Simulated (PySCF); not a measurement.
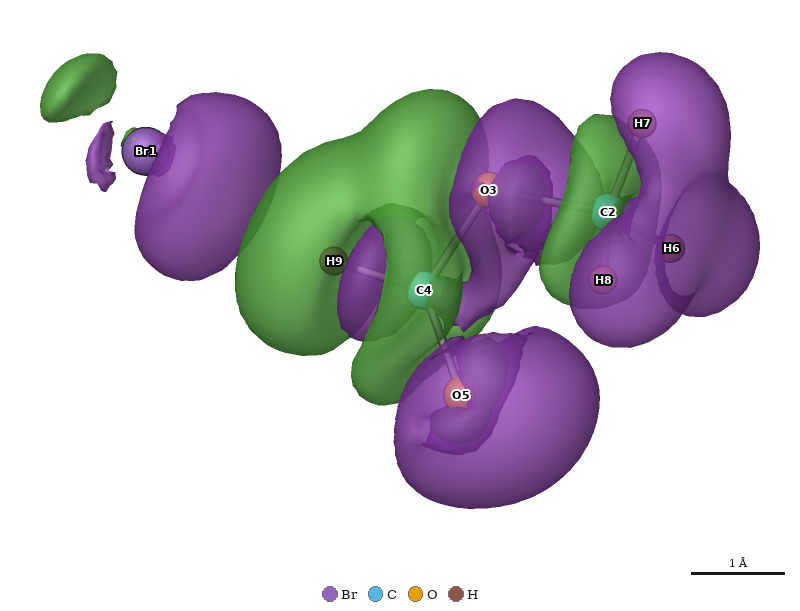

Figure 1: C$_{2}$H$_{4}$BrO$_{2}$, charge −1, SMILES `[Br-].COC=O`. Density of the complex less the densities of the two fragments at the same geometry, ±0.003 e/Å³ (purple: gain, green: loss). Fragment A: Br(−1) (atom 1); fragment B: H4C2O2.

Level of theory: r2SCAN/def2-SVPD (PySCF), at a geometry from GFN2-xTB. GFN2-xTB bond lengths at metals and heavier atoms can be off by up to 0.1 Å and shapes distorted, which carries into these values.

Geometry (Å), atoms numbered from 1:

```
Br1     -2.0755    0.0801   -0.0006
C2       3.3401    0.8261   -0.0030
O3       1.9286    0.7013    0.0046
C4       1.4457   -0.5393    0.0032
O5       2.1332   -1.5272   -0.0014
H6       3.7464    0.4842   -0.9588
H7       3.5615    1.8806    0.1459
H8       3.7785    0.2239    0.7972
H9       0.3449   -0.5066    0.0093
```

Q: Which way does charge flow?

A: Hirshfeld charges show 0.028 e passing from A to B. By Hirshfeld charges, electrons gather most on O5 (−0.038 e) and leave H9 most (+0.044 e); 0.20 e is displaced in all.

Q: What is the interaction energy, and which contacts carry it?

A: The counterpoise-corrected interaction energy of the frozen fragments is −7.1 kcal/mol without dispersion correction and −7.4 kcal/mol with D3(BJ). The pair geometry is semi-empirical, not a minimum at this level. Contacts: Br1···H9, weak C–H hydrogen bond, 2.49 Å, ρ = 0.019 a.u. The pose is a local one from a semi-empirical search, not shown to be the most stable.

The PySCF run took 110 s on 1 thread of Intel(R) Xeon(R) Platinum 8259CL CPU @ 2.50GHz (Skylake/Cascade Lake) (shared host), peak memory 0.65 GiB.
